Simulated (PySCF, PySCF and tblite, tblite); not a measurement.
**C₅H₈O₃: conformers and averaged spectra**

Aim: find the conformers of C₅H₈O₃ (`O=CC1COCOC1`), weigh them, and average their properties.

Programs: PySCF 2.14.0 with density-fitted response routines of our own, and tblite 0.8.0. All values are computed, except where a source is named. Atoms count from 0 throughout.

## 1. The starting structure

16 atoms, charge 0, multiplicity 1; geometry from: MMFF94s geometry.

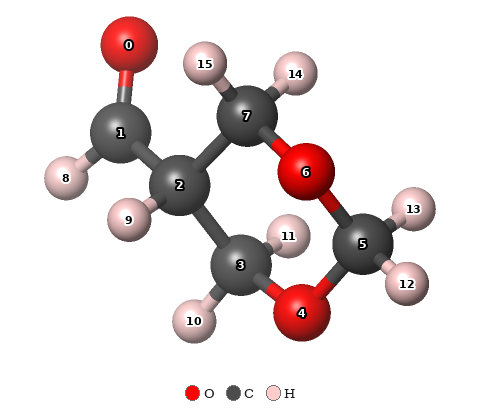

The starting geometry (oxygen red, carbon dark grey, hydrogen pink), atoms numbered.

## 2. GFN2-xTB relaxation, conformer 1

The job: settings as JSON, then the geometry in Å.

```
{"job": {"xc": "GFN2-xTB", "basis": "xTB", "kind": "relax"}, "charge": 0, "multiplicity": 1}
O      2.621200     0.986900     0.783000
C      2.129300     0.152800     0.020900
C      0.690200     0.078900    -0.348800
C      0.082300    -1.218300     0.130400
O     -1.310300    -1.276600    -0.149900
C     -1.997100    -0.166000     0.413900
O     -1.503700     1.073300    -0.095600
C     -0.115800     1.244700     0.224100
H      2.783800    -0.627900    -0.422300
H      0.606000     0.116000    -1.441800
H      0.558600    -2.079500    -0.358400
H      0.225600    -1.365800     1.219800
H     -3.053800    -0.244800     0.155900
H     -1.918400    -0.191500     1.508400
H     -0.009900     1.336200     1.309600
H      0.204300     2.190700    -0.203900
```

Started as:

```
$ OMP_NUM_THREADS=1 python ens_run.py task.json out
```

The driver reads the study from task.json and runs its stages one after another.

Output:

```text
step      E/eV     max force
  0    -733.46192    2.664
  1    -733.49913    3.382
  2    -733.56623    0.410
  3    -733.57424    0.336
  4    -733.59549    0.214
  5    -733.59928    0.140
  6    -733.60206    0.075
  7    -733.60256    0.052
  8    -733.60295    0.042
  9    -733.60321    0.039
 10    -733.60321    0.039
 11    -733.60335    0.031
 12    -733.60361    0.035
 13    -733.60369    0.050
 14    -733.60391    0.043
 15    -733.60416    0.035
 16    -733.60426    0.031
 17    -733.60433    0.029
 18    -733.60441    0.023
 19    -733.60449    0.021
 20    -733.60455    0.019
 21    -733.60458    0.011
 22    -733.60460    0.012
 23    -733.60462    0.011
 24    -733.60463    0.013
 25    -733.60465    0.012
 26    -733.60466    0.013
 27    -733.60468    0.010
 28    -733.60469    0.007
 29    -733.60470    0.007
 30    -733.60471    0.009
 31    -733.60472    0.012
 32    -733.60473    0.012
 33    -733.60475    0.012
 34    -733.60476    0.007
 35    -733.60477    0.007
 36    -733.60478    0.008
 37    -733.60479    0.012
 38    -733.60480    0.013
 39    -733.60482    0.010
 40    -733.60482    0.006
 41    -733.60483    0.005
 42    -733.60484    0.005
 43    -733.60484    0.005
 44    -733.60484    0.004
 45    -733.60485    0.004
```

The energy fell by 0.143 eV, and the atoms moved 0.04 Å (root mean square).

**GFN2-xTB relaxation, conformer 2**

The job: settings as JSON, then the geometry in Å.

```
{"job": {"xc": "GFN2-xTB", "basis": "xTB", "kind": "relax"}, "charge": 0, "multiplicity": 1}
O      3.005100     0.511200     0.437100
C      1.793900     0.324400     0.620800
C      0.825900     0.117500    -0.492800
C      0.178600    -1.243700    -0.367200
O     -0.746700    -1.290000     0.732700
C     -1.734000    -0.271200     0.595800
O     -1.130100     1.020200     0.650700
C     -0.227000     1.222400    -0.430200
H      1.392600     0.279400     1.656100
H      1.373900     0.185000    -1.430800
H     -0.353800    -1.525800    -1.280900
H      0.931400    -2.026000    -0.174600
H     -2.314900    -0.394600    -0.313700
H     -2.411800    -0.360100     1.442000
H      0.225900     2.211100    -0.304100
H     -0.816700     1.249300    -1.352100
```

Output:

```text
step      E/eV     max force
  0    -733.43281    3.125
  1    -733.48454    3.913
  2    -733.56957    0.525
  3    -733.57813    0.290
  4    -733.59507    0.350
  5    -733.59988    0.262
  6    -733.60345    0.102
  7    -733.60471    0.105
  8    -733.60560    0.076
  9    -733.60615    0.053
 10    -733.60670    0.061
 11    -733.60715    0.084
 12    -733.60750    0.063
 13    -733.60776    0.044
 14    -733.60806    0.051
 15    -733.60844    0.079
 16    -733.60889    0.084
 17    -733.60940    0.069
 18    -733.60997    0.082
 19    -733.61064    0.094
 20    -733.61135    0.106
 21    -733.61201    0.080
 22    -733.61254    0.067
 23    -733.61297    0.056
 24    -733.61333    0.049
 25    -733.61361    0.043
 26    -733.61382    0.038
 27    -733.61382    0.038
 28    -733.61391    0.032
 29    -733.61412    0.046
 30    -733.61418    0.057
 31    -733.61428    0.052
 32    -733.61455    0.036
 33    -733.61462    0.033
 34    -733.61480    0.027
 35    -733.61488    0.023
 36    -733.61494    0.014
 37    -733.61497    0.013
 38    -733.61499    0.012
 39    -733.61501    0.010
 40    -733.61502    0.009
 41    -733.61504    0.010
 42    -733.61505    0.009
 43    -733.61507    0.010
 44    -733.61508    0.012
 45    -733.61510    0.012
 46    -733.61512    0.013
 47    -733.61515    0.013
 48    -733.61518    0.012
 49    -733.61521    0.011
 50    -733.61522    0.010
 51    -733.61524    0.009
 52    -733.61525    0.007
 53    -733.61525    0.006
 54    -733.61526    0.006
 55    -733.61526    0.004
 56    -733.61527    0.005
 57    -733.61527    0.005
 58    -733.61527    0.005
 59    -733.61528    0.006
 60    -733.61529    0.007
 61    -733.61529    0.004
 62    -733.61529    0.004
```

Relaxing gained 0.182 eV and moved the atoms by 0.08 Å on average (rms).

## 3. GFN2-xTB relaxation, conformer 3

The job: settings as JSON, then the geometry in Å.

```
{"job": {"xc": "GFN2-xTB", "basis": "xTB", "kind": "relax"}, "charge": 0, "multiplicity": 1}
O      3.196500    -0.041300    -0.103000
C      2.043400     0.006300    -0.563800
C      0.825800    -0.031800     0.309200
C      0.003700     1.244900     0.076900
O     -1.245900     1.152100     0.771400
C     -1.984400     0.006900     0.351600
O     -1.276300    -1.193000     0.632300
C     -0.023400    -1.234900    -0.045100
H      1.885600     0.060200    -1.642600
H      1.096700    -0.090800     1.367500
H      0.539400     2.107400     0.472200
H     -0.182800     1.424100    -0.978200
H     -2.921500    -0.008900     0.928100
H     -2.225800     0.068300    -0.714700
H     -0.219800    -1.298900    -1.126800
H      0.481100    -2.161600     0.253600
```

Output:

```text
step      E/eV     max force
  0    -733.40877    3.591
  1    -733.43698    4.549
  2    -733.54302    0.588
  3    -733.55209    0.307
  4    -733.56899    0.410
  5    -733.57374    0.302
  6    -733.57742    0.113
  7    -733.57871    0.103
  8    -733.57960    0.087
  9    -733.58001    0.046
 10    -733.58038    0.053
 11    -733.58077    0.080
 12    -733.58117    0.071
 13    -733.58148    0.043
 14    -733.58170    0.037
 15    -733.58170    0.037
 16    -733.58179    0.032
 17    -733.58203    0.046
 18    -733.58209    0.025
 19    -733.58221    0.043
 20    -733.58227    0.034
 21    -733.58231    0.018
 22    -733.58235    0.028
 23    -733.58241    0.040
 24    -733.58247    0.041
 25    -733.58252    0.023
 26    -733.58254    0.020
 27    -733.58257    0.031
 28    -733.58260    0.026
 29    -733.58261    0.010
 30    -733.58262    0.009
 31    -733.58263    0.012
 32    -733.58264    0.013
 33    -733.58265    0.009
 34    -733.58266    0.011
 35    -733.58267    0.021
 36    -733.58270    0.032
 37    -733.58273    0.033
 38    -733.58277    0.022
 39    -733.58281    0.015
 40    -733.58283    0.018
 41    -733.58284    0.020
 42    -733.58285    0.011
 43    -733.58286    0.004
 44    -733.58286    0.005
 45    -733.58286    0.006
 46    -733.58286    0.003
```

Gain 0.174 eV; displacement 0.04 Å root mean square.

**GFN2-xTB relaxation, conformer 4**

The job: settings as JSON, then the geometry in Å.

```
{"job": {"xc": "GFN2-xTB", "basis": "xTB", "kind": "relax"}, "charge": 0, "multiplicity": 1}
O      2.507700     1.077400     0.971000
C      1.974100     0.019900     0.640300
C      0.848800    -0.107200    -0.331400
C     -0.062900    -1.268800     0.030500
O     -1.055400    -0.835100     0.966900
C     -1.935300     0.115900     0.349200
O     -1.327200     0.874600    -0.700900
C      0.033100     1.189300    -0.373600
H      2.413400    -0.938400     1.012100
H      1.290900    -0.319000    -1.304300
H     -0.560000    -1.694200    -0.849400
H      0.491400    -2.096100     0.511100
H     -2.799300    -0.412200    -0.051000
H     -2.287500     0.798000     1.125400
H      0.047600     1.754900     0.566400
H      0.412900     1.849900    -1.145100
```

Output:

```text
step      E/eV     max force
  0    -733.26830    2.692
  1    -733.32383    3.276
  2    -733.39231    0.401
  3    -733.40303    0.314
  4    -733.42852    0.214
  5    -733.43349    0.227
  6    -733.43951    0.139
  7    -733.44102    0.084
  8    -733.44204    0.051
  9    -733.44246    0.065
 10    -733.44286    0.054
 11    -733.44322    0.049
 12    -733.44354    0.042
 13    -733.44378    0.046
 14    -733.44402    0.050
 15    -733.44429    0.043
 16    -733.44456    0.042
 17    -733.44481    0.040
 18    -733.44481    0.040
 19    -733.44495    0.037
 20    -733.44537    0.081
 21    -733.44549    0.075
 22    -733.44564    0.056
 23    -733.44608    0.035
 24    -733.44622    0.034
 25    -733.44662    0.042
 26    -733.44688    0.043
 27    -733.44724    0.046
 28    -733.44766    0.053
 29    -733.44834    0.064
 30    -733.44927    0.076
 31    -733.45046    0.084
 32    -733.45170    0.069
 33    -733.45268    0.088
 34    -733.45330    0.086
 35    -733.45347    0.227
 36    -733.45427    0.052
 37    -733.45472    0.049
 38    -733.45521    0.030
 39    -733.45530    0.025
 40    -733.45536    0.023
 41    -733.45540    0.017
 42    -733.45543    0.017
 43    -733.45547    0.016
 44    -733.45550    0.013
 45    -733.45554    0.017
 46    -733.45558    0.018
 47    -733.45560    0.016
 48    -733.45563    0.014
 49    -733.45566    0.013
 50    -733.45569    0.017
 51    -733.45572    0.014
 52    -733.45574    0.010
 53    -733.45575    0.014
 54    -733.45577    0.015
 55    -733.45579    0.013
 56    -733.45580    0.012
 57    -733.45582    0.012
 58    -733.45585    0.020
 59    -733.45587    0.027
 60    -733.45591    0.025
 61    -733.45596    0.021
 62    -733.45601    0.024
 63    -733.45609    0.030
 64    -733.45620    0.041
 65    -733.45635    0.040
 66    -733.45652    0.039
 67    -733.45668    0.050
 68    -733.45682    0.058
 69    -733.45696    0.055
 70    -733.45706    0.030
 71    -733.45714    0.022
 72    -733.45720    0.045
 73    -733.45726    0.031
 74    -733.45733    0.042
 75    -733.45742    0.030
 76    -733.45749    0.022
 77    -733.45755    0.024
 78    -733.45761    0.035
 79    -733.45770    0.034
 80    -733.45782    0.022
 81    -733.45789    0.019
 82    -733.45794    0.017
 83    -733.45797    0.014
 84    -733.45800    0.012
 85    -733.45801    0.009
 86    -733.45803    0.007
 87    -733.45804    0.016
 88    -733.45805    0.017
 89    -733.45806    0.010
 90    -733.45807    0.006
 91    -733.45808    0.007
 92    -733.45809    0.009
 93    -733.45810    0.013
 94    -733.45811    0.010
 95    -733.45812    0.009
 96    -733.45812    0.005
 97    -733.45812    0.002
```

The energy fell by 0.190 eV, and the atoms moved 0.21 Å (root mean square).

## 4. GFN2-xTB relaxation, conformer 5

The job: settings as JSON, then the geometry in Å.

```
{"job": {"xc": "GFN2-xTB", "basis": "xTB", "kind": "relax"}, "charge": 0, "multiplicity": 1}
O     -2.242800    -1.058500     1.554400
C     -1.975800    -0.226300     0.681400
C     -0.802300    -0.358300    -0.266300
C     -0.308200     1.047600    -0.629900
O      1.027300     0.948900    -1.095300
C      1.908000     0.508900    -0.076700
O      1.298500    -0.330100     0.892500
C      0.338000    -1.188600     0.296400
H     -2.642600     0.620400     0.514200
H     -1.212800    -0.848200    -1.161100
H     -0.930000     1.474300    -1.414400
H     -0.348500     1.729700     0.231300
H      2.740900    -0.024000    -0.531400
H      2.325200     1.383800     0.439000
H     -0.001500    -1.905700     1.047700
H      0.819000    -1.765000    -0.493200
```

Output:

```text
step      E/eV     max force
  0    -733.26498    3.200
  1    -733.28282    4.090
  2    -733.37169    0.545
  3    -733.38292    0.329
  4    -733.41164    0.286
  5    -733.41568    0.231
  6    -733.42008    0.096
  7    -733.42124    0.091
  8    -733.42203    0.054
  9    -733.42241    0.053
 10    -733.42282    0.057
 11    -733.42318    0.047
 12    -733.42346    0.042
 13    -733.42364    0.036
 14    -733.42364    0.036
 15    -733.42373    0.033
 16    -733.42393    0.068
 17    -733.42398    0.057
 18    -733.42403    0.038
 19    -733.42423    0.028
 20    -733.42429    0.031
 21    -733.42446    0.024
 22    -733.42457    0.024
 23    -733.42467    0.023
 24    -733.42473    0.022
 25    -733.42480    0.017
 26    -733.42485    0.022
 27    -733.42490    0.019
 28    -733.42493    0.013
 29    -733.42495    0.014
 30    -733.42498    0.015
 31    -733.42501    0.016
 32    -733.42507    0.021
 33    -733.42515    0.023
 34    -733.42527    0.028
 35    -733.42541    0.030
 36    -733.42556    0.033
 37    -733.42574    0.041
 38    -733.42597    0.041
 39    -733.42622    0.035
 40    -733.42640    0.030
 41    -733.42650    0.021
 42    -733.42657    0.024
 43    -733.42666    0.026
 44    -733.42681    0.030
 45    -733.42700    0.034
 46    -733.42720    0.036
 47    -733.42740    0.044
 48    -733.42764    0.047
 49    -733.42792    0.040
 50    -733.42820    0.041
 51    -733.42840    0.028
 52    -733.42855    0.030
 53    -733.42869    0.039
 54    -733.42883    0.036
 55    -733.42895    0.027
 56    -733.42903    0.029
 57    -733.42911    0.025
 58    -733.42921    0.021
 59    -733.42935    0.025
 60    -733.42947    0.032
 61    -733.42961    0.033
 62    -733.42976    0.030
 63    -733.42990    0.029
 64    -733.43002    0.021
 65    -733.43012    0.021
 66    -733.43018    0.024
 67    -733.43024    0.022
 68    -733.43028    0.015
 69    -733.43032    0.014
 70    -733.43034    0.014
 71    -733.43037    0.014
 72    -733.43040    0.012
 73    -733.43044    0.015
 74    -733.43048    0.020
 75    -733.43053    0.023
 76    -733.43060    0.022
 77    -733.43068    0.028
 78    -733.43079    0.030
 79    -733.43087    0.042
 80    -733.43101    0.023
 81    -733.43113    0.025
 82    -733.43122    0.037
 83    -733.43128    0.036
 84    -733.43137    0.020
 85    -733.43140    0.053
 86    -733.43146    0.013
 87    -733.43148    0.011
 88    -733.43151    0.012
 89    -733.43153    0.010
 90    -733.43156    0.011
 91    -733.43157    0.009
 92    -733.43158    0.009
 93    -733.43159    0.007
 94    -733.43160    0.006
 95    -733.43160    0.005
 96    -733.43161    0.004
 97    -733.43161    0.004
```

Relaxing gained 0.167 eV and moved the atoms by 0.32 Å on average (rms).

**GFN2-xTB relaxation, conformer 6**

The job: settings as JSON, then the geometry in Å.

```
{"job": {"xc": "GFN2-xTB", "basis": "xTB", "kind": "relax"}, "charge": 0, "multiplicity": 1}
O     -3.119700    -0.242600    -0.014900
C     -1.954700    -0.454500    -0.288400
C     -0.824400     0.464800     0.126200
C     -0.052800    -0.165000     1.252900
O      1.323500     0.176400     1.160600
C      1.896500    -0.349200    -0.041700
O      1.012500    -0.363800    -1.158900
C      0.079400     0.708500    -1.072200
H     -1.646600    -1.392100    -0.794100
H     -1.283300     1.419500     0.436900
H     -0.424100     0.196700     2.222000
H     -0.148000    -1.269000     1.288700
H      2.772400     0.257900    -0.282800
H      2.244600    -1.373400     0.144400
H     -0.494800     0.739500    -2.012500
H      0.611800     1.655300    -0.977500
```

Output:

```text
step      E/eV     max force
  0    -733.29608    1.752
  1    -733.36125    1.978
  2    -733.39120    0.704
  3    -733.40453    0.408
  4    -733.42728    0.358
  5    -733.43746    0.319
  6    -733.44330    0.186
  7    -733.44565    0.098
  8    -733.44718    0.090
  9    -733.44800    0.070
 10    -733.44846    0.062
 11    -733.44876    0.044
 12    -733.44901    0.032
 13    -733.44901    0.032
 14    -733.44911    0.036
 15    -733.44922    0.030
 16    -733.44931    0.024
 17    -733.44942    0.022
 18    -733.44950    0.025
 19    -733.44958    0.025
 20    -733.44969    0.029
 21    -733.44980    0.025
 22    -733.44988    0.020
 23    -733.44994    0.020
 24    -733.45001    0.025
 25    -733.45010    0.026
 26    -733.45018    0.020
 27    -733.45025    0.018
 28    -733.45029    0.014
 29    -733.45032    0.014
 30    -733.45035    0.012
 31    -733.45038    0.014
 32    -733.45042    0.016
 33    -733.45047    0.019
 34    -733.45052    0.023
 35    -733.45058    0.016
 36    -733.45062    0.015
 37    -733.45066    0.016
 38    -733.45072    0.020
 39    -733.45081    0.026
 40    -733.45093    0.028
 41    -733.45104    0.023
 42    -733.45113    0.020
 43    -733.45119    0.017
 44    -733.45122    0.016
 45    -733.45126    0.015
 46    -733.45129    0.021
 47    -733.45134    0.024
 48    -733.45139    0.032
 49    -733.45144    0.028
 50    -733.45150    0.028
 51    -733.45157    0.024
 52    -733.45170    0.044
 53    -733.45178    0.048
 54    -733.45188    0.038
 55    -733.45194    0.019
 56    -733.45198    0.016
 57    -733.45200    0.017
 58    -733.45201    0.016
 59    -733.45202    0.007
 60    -733.45203    0.007
 61    -733.45203    0.006
 62    -733.45203    0.002
```

Gain 0.156 eV; displacement 0.08 Å root mean square.

## 5. DFT optimisation, start 1: PBE0-D3(BJ)/def2-SVP

The job: settings as JSON, then the geometry in Å.

```
{"job": {"kind": "geom", "xc": "PBE0", "basis": "def2-SVP", "d3": "d3bj", "grid": 1, "maxiter": 40}, "charge": 0, "multiplicity": 1}
O      2.631792     0.967976     0.773403
C      2.147113     0.166661     0.027600
C      0.696274     0.094151    -0.352586
C      0.071083    -1.224671     0.150593
O     -1.302560    -1.256820    -0.155869
C     -1.973284    -0.162954     0.401613
O     -1.504882     1.060864    -0.069947
C     -0.135705     1.242750     0.232080
H      2.760294    -0.625775    -0.445618
H      0.614195     0.103659    -1.445201
H      0.516880    -2.092835    -0.337803
H      0.214554    -1.302720     1.240303
H     -3.018526    -0.245038     0.098606
H     -1.888011    -0.200900     1.508248
H      0.012890     1.283110     1.321812
H      0.150294     2.201486    -0.201948
```

Output:

```text
step      E/eV     max force
  0    -11434.66163   0.8855
  1    -11434.68605   0.7793
  2    -11434.68577   0.3030
  3    -11434.68920   0.1489
  4    -11434.68984   0.0409
  5    -11434.68812   0.5944
  6    -11434.69018   0.0219
```

Run time: 43 s. Hardware: 1 thread of AMD EPYC 9R45, shared host; peak memory 0.61 GiB.

Relaxing gained 0.029 eV and moved the atoms by 0.03 Å on average (rms).

## 6. DFT optimisation, start 2: PBE0-D3(BJ)/def2-SVP

The job: settings as JSON, then the geometry in Å.

```
{"job": {"kind": "geom", "xc": "PBE0", "basis": "def2-SVP", "d3": "d3bj", "grid": 1, "maxiter": 40}, "charge": 0, "multiplicity": 1}
O      2.972403     0.512031     0.563514
C      1.794558     0.318873     0.662363
C      0.857234     0.128507    -0.503078
C      0.159566    -1.241274    -0.391720
O     -0.720649    -1.277637     0.708530
C     -1.671341    -0.258822     0.634829
O     -1.102497     1.015417     0.640594
C     -0.247393     1.202702    -0.464123
H      1.288232     0.263881     1.641626
H      1.414422     0.193510    -1.440731
H     -0.397335    -1.433170    -1.323202
H      0.881720    -2.043712    -0.232661
H     -2.291211    -0.388983    -0.277828
H     -2.292563    -0.335667     1.528917
H      0.174670     2.203463    -0.358634
H     -0.827416     1.149824    -1.399806
```

Output:

```text
step      E/eV     max force
  0    -11434.63888   0.6824
  1    -11434.66478   0.2015
  2    -11434.66569   0.0311
  3    -11434.66567   0.0281
  4    -11434.66555   0.1224
  5    -11434.66566   0.0077
```

Run time: 37 s. Hardware: 1 thread of AMD EPYC 9R45, shared host; peak memory 0.61 GiB.

The energy fell by 0.027 eV, and the atoms moved 0.03 Å (root mean square).

## 7. DFT optimisation, start 3: PBE0-D3(BJ)/def2-SVP

The job: settings as JSON, then the geometry in Å.

```
{"job": {"kind": "geom", "xc": "PBE0", "basis": "def2-SVP", "d3": "d3bj", "grid": 1, "maxiter": 40}, "charge": 0, "multiplicity": 1}
O      3.202689    -0.038204    -0.105092
C      2.083285     0.000153    -0.525597
C      0.839308    -0.027644     0.311977
C     -0.012636     1.234941     0.071800
O     -1.241051     1.141592     0.754164
C     -1.956237     0.007550     0.368488
O     -1.272643    -1.179913     0.630894
C     -0.046506    -1.233781    -0.059785
H      1.879648     0.061959    -1.614349
H      1.099594    -0.087948     1.372355
H      0.483476     2.125382     0.460060
H     -0.191565     1.356896    -1.009468
H     -2.870596    -0.011505     0.963823
H     -2.201111     0.068286    -0.713705
H     -0.227741    -1.235011    -1.147514
H      0.424487    -2.173807     0.230538
```

Output:

```text
step      E/eV     max force
  0    -11434.58217   0.6156
  1    -11434.60445   0.2693
  2    -11434.60557   0.1029
  3    -11434.60583   0.2502
  4    -11434.60629   0.0487
  5    -11434.60623   0.0436
  6    -11434.60627   0.0139
```

It took 42 s on 1 thread of AMD EPYC 9R45, shared host; peak memory 0.61 GiB.

Gain 0.024 eV; displacement 0.04 Å root mean square.

## 8. DFT optimisation, start 4: PBE0-D3(BJ)/def2-SVP

The job: settings as JSON, then the geometry in Å.

```
{"job": {"kind": "geom", "xc": "PBE0", "basis": "def2-SVP", "d3": "d3bj", "grid": 1, "maxiter": 40}, "charge": 0, "multiplicity": 1}
O      2.122006     1.036248     1.374622
C      1.913805     0.043243     0.741039
C      0.883092    -0.108486    -0.349830
C     -0.068969    -1.282473    -0.025899
O     -1.022558    -0.878097     0.922813
C     -1.864182     0.143113     0.428045
O     -1.347656     0.798161    -0.682315
C      0.008967     1.153109    -0.501738
H      2.490727    -0.886216     0.917079
H      1.420992    -0.344618    -1.273111
H     -0.563173    -1.614735    -0.948965
H      0.466964    -2.121130     0.421563
H     -2.828109    -0.279199     0.106706
H     -2.024736     0.836208     1.271791
H      0.121164     1.777983     0.395851
H      0.284068     1.735834    -1.380645
```

Output:

```text
step      E/eV     max force
  0    -11434.47098   0.8335
  1    -11434.49854   0.1030
  2    -11434.49876   0.0162
```

It took 19 s on 1 thread of AMD EPYC 9R45, shared host; peak memory 0.61 GiB.

The energy fell by 0.028 eV, and the atoms moved 0.02 Å (root mean square).

(Continued in part 2 of 4.)
